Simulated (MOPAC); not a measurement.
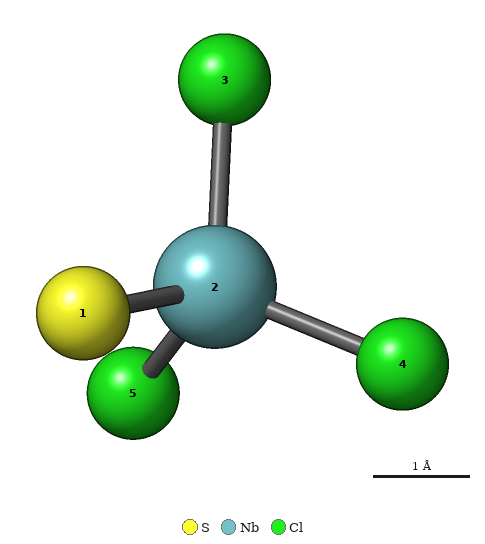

Figure 1. The input geometry (ball-and-stick view, seen at a tilt; atoms are numbered from 1 in the order of the input). Sticks mark near contacts. Bond lengths as drawn: Cl–Nb 2.20 Å and Nb–S 2.21 Å.

## Optimise+frequencies calculation of NbSCl$_{3}$

NbSCl$_{3}$, multiplicity 3, SMILES [S]=[Nb]([Cl])([Cl])[Cl], set up with PM6-D3H4X, unrestricted, dispersion D3H4X, COSMO solvent dmso (MOPAC 23.2.5).

The geometry is that of the parent species in another charge or spin state. The geometry comes from this level: GFN2-xTB.

Input (input.mop):
```
PM6-D3H4X CYCLES=200 SYMMETRY LBFGS UHF GNORM=0.05 TRIPLET EPS=46.8 AUX(PRECISION=6) THREADS=1
Cl3NbS, PM6-D3H4X

S     -0.680230 1    -0.189920 1     2.037680 1
Nb     0.016490 1     0.004290 1    -0.049600 1
Cl     1.786560 1    -1.279290 1    -0.265010 1
Cl    -1.628980 1    -0.657270 1    -1.347670 1
Cl     0.506150 1     2.122200 1    -0.375400 1

FORCE TRIPLET EPS=46.8 UHF OLDGEO THERMO PM6-D3H4X AUX(PRECISION=6) T=10M THREADS=1
vibrations at the optimised geometry
```

Run on 1 thread of Intel Xeon @ 2.50GHz (Skylake/Cascade Lake), 176 GiB of memory available, shared host.

Launched with:
```bash
mopac input.mop
```

Output:
```
MOPAC v23.2.5
PM6-D3H4X CALCULATION RESULTS

 *  PM6-D3H4   - CORRECT DISPERSION AND HYDROGEN BOND TERMS USING THE D3H4 METHOD
 *  TRIPLET    - SPIN STATE DEFINED AS A TRIPLET
 *  UHF        - UNRESTRICTED HARTREE-FOCK CALCULATION
 *  SYMMETRY   - SYMMETRY CONDITIONS TO BE IMPOSED
 *  EPS=46.8   - USE COSMO IMPLICIT SOLVATION MODEL
 *  LBFGS      - USE THE LBFGS GEOMETRY OPTIMIZER
 *  THREADS=1  - MULTI-THREADING NOT USED
 *  CYCLES=    - DO A MAXIMUM OF 200 STEPS
 *  GNORM      - EXIT WHEN GRADIENT NORM DROPS BELOW 0.050
 *  AUX        - OUTPUT AUXILIARY INFORMATION

                    PARAMETER DEPENDENCE DATA

        REFERENCE ATOM      FUNCTION NO.    DEPENDENT ATOM(S)
           47                 47              47    6    6    6    6    6   10
                                               1

          A SYMMETRY FUNCTION IS USED TO DEFINE A NON-EXISTENT ATOM

          UNDEFINED SYMMETRY FUNCTION 47 USED

          UNDEFINED SYMMETRY FUNCTION USED

          UNDEFINED SYMMETRY FUNCTION 47 USED

          UNDEFINED SYMMETRY FUNCTION USED

          UNDEFINED SYMMETRY FUNCTION 47 USED

          UNDEFINED SYMMETRY FUNCTION USED

          UNDEFINED SYMMETRY FUNCTION 47 USED

          UNDEFINED SYMMETRY FUNCTION USED

          UNDEFINED SYMMETRY FUNCTION 47 USED

          UNDEFINED SYMMETRY FUNCTION USED

          UNDEFINED SYMMETRY FUNCTION 47 USED

          UNDEFINED SYMMETRY FUNCTION USED

          UNDEFINED SYMMETRY FUNCTION 47 USED

          UNDEFINED SYMMETRY FUNCTION USED

          UNDEFINED SYMMETRY FUNCTION 47 USED

          UNDEFINED SYMMETRY FUNCTION USED
PM6-D3H4X CYCLES=200 SYMMETRY LBFGS UHF GNORM=0.05 TRIPLET EPS=46.8 AUX(PRECISION=6) THREADS=1
 Cl3NbS, PM6-D3H4X

   ATOM   CHEMICAL          X               Y               Z
  NUMBER   SYMBOL      (ANGSTROMS)     (ANGSTROMS)     (ANGSTROMS)

     1       S          0.00000000  *  -0.18992000  *   2.03768000  *
     2      Nb          0.01649000  *   0.00429000  *  -0.04960000  *
     3      Cl          1.78656000  *  -1.27929000  *  -0.26501000  *
     4      Cl         -1.62898000  *  -0.65727000  *  -1.34767000  *
     5      Cl          0.50615000  *   2.12220000  *  -0.37540000

 *                                                                            *
 *     Error and normal termination messages reported in this calculation     *
 *                                                                            *
 * A SYMMETRY FUNCTION IS USED TO DEFINE A NON-EXISTENT ATOM                  *
 * UNDEFINED SYMMETRY FUNCTION USED                                           *
 * UNDEFINED SYMMETRY FUNCTION USED                                           *
 * UNDEFINED SYMMETRY FUNCTION USED                                           *
 * UNDEFINED SYMMETRY FUNCTION USED                                           *
 * UNDEFINED SYMMETRY FUNCTION USED                                           *
 * UNDEFINED SYMMETRY FUNCTION USED                                           *
 * UNDEFINED SYMMETRY FUNCTION USED                                           *
 * UNDEFINED SYMMETRY FUNCTION USED                                           *
 * JOB ENDED NORMALLY                                                         *
 *                                                                            *

 TOTAL JOB TIME:             0.00 SECONDS

 == MOPAC DONE ==
```

What the run reported:

```json
{"quantity": "outcome", "value": "refused by the program"}
```

What went wrong:

The program refused the input: “A SYMMETRY FUNCTION IS USED TO DEFINE A NON-EXISTENT ATOM”
